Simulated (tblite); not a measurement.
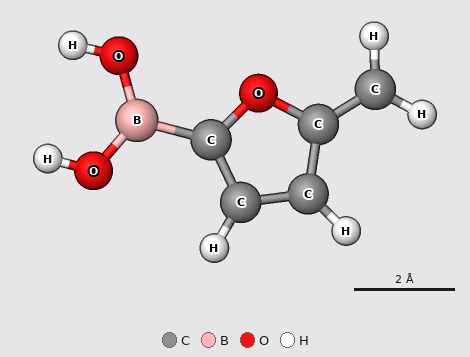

Fig. 1: The input geometry (ball-and-stick view, seen on its broad side). Bond lengths as drawn: B–C 1.55 Å, B–O 1.35 to 1.36 Å, C–C 1.36 to 1.42 Å, C–H 1.07 Å, C–O 1.36 Å and H–O 0.96 Å.

# Frequency calculation, with input and output: C₅H₆BO₃

System: C₅H₆BO₃, multiplicity 2, SMILES [CH2]c1ccc(B(O)O)o1.
Method: GFN2-xTB harmonic vibrations, gas phase (tblite 0.8.0).

It belongs to a series of runs on one base structure; here: X = H replaced by B(OH)2.

### The input
```
{"job": {"kind": "ir", "xc": "GFN2-xTB", "basis": "xTB"}, "charge": 0, "multiplicity": 2}
C     -2.852398     0.882870    -0.117457
C     -1.669348     0.213904    -0.204172
C     -1.377344    -1.082268    -0.703976
C     -0.013998    -1.257311    -0.560795
C      0.503847    -0.098089     0.013660
B      1.970497     0.246408     0.391588
O      2.234417     1.432501     0.990687
O      2.916552    -0.684314     0.090125
O     -0.505880     0.782320     0.224574
H     -2.892121     1.873789     0.291924
H     -3.760380     0.426149    -0.458939
H     -2.096092    -1.765892    -1.107189
H      0.570232    -2.114535    -0.828352
H      3.147172     1.618511     1.211817
H      3.820429    -0.466051     0.320112
```

The first line tells a small driver script what to run in tblite; the rest is the geometry in Å.

Hardware: 1 CPU thread, shared host.

Launch command:
```bash
OMP_NUM_THREADS=1 python <driver script> task.json out
```

### Log
```
mode    cm-1     km/mol
  1      52.5      0.05
  2     109.5      4.83
  3     115.3      9.21
  4     254.8      0.66
  5     299.7      4.99
  6     327.7      5.53
  7     422.5      2.82
  8     464.2     15.26
  9     497.3      0.07
 10     553.7     39.34
 11     563.6     38.67
 12     575.8    338.03
 13     629.8      8.79
 14     640.8      0.69
 15     702.1      0.06
 16     731.5     54.78
 17     769.1      7.07
 18     857.2      4.15
 19     894.4     42.91
 20     918.2    256.64
 21     923.9      7.34
 22     951.8    131.94
 23     963.1      5.70
 24    1041.8     19.14
 25    1128.2      9.08
 26    1180.1     32.94
 27    1252.7    456.74
 28    1271.2      2.75
 29    1300.9    314.27
 30    1369.3     38.11
 31    1401.2     40.03
 32    1442.2    102.52
 33    1541.1      5.73
 34    3142.1      0.41
 35    3174.0      8.51
 36    3184.4      3.80
 37    3186.6     30.94
 38    3610.3      3.39
 39    3613.7     11.43
```

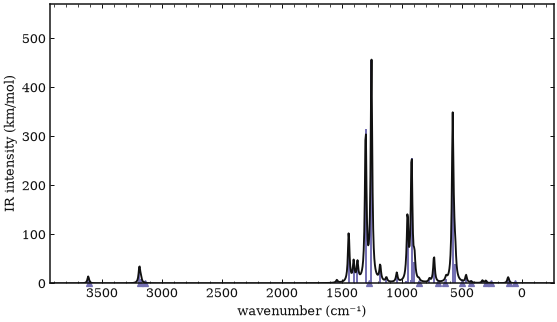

Fig. 2: Harmonic infrared spectrum, unscaled: sticks (degenerate modes added up, dark ones marked on the axis) with a Lorentzian envelope of 16 cm⁻¹ full width, scaled to the tallest stick. 39 modes from 52 to 3614 cm⁻¹, none imaginary. The strongest line is at 1253 cm⁻¹ (457 km/mol).

### Results in brief

- outcome: converged
- total energy: −740.6720 eV
- zero-point energy: 65.8440 kcal/mol
- wall time: 0.74 s
- peak memory: 0.18 GiB

Hardware: one thread of Arm Neoverse N1. The machine was shared with other jobs.
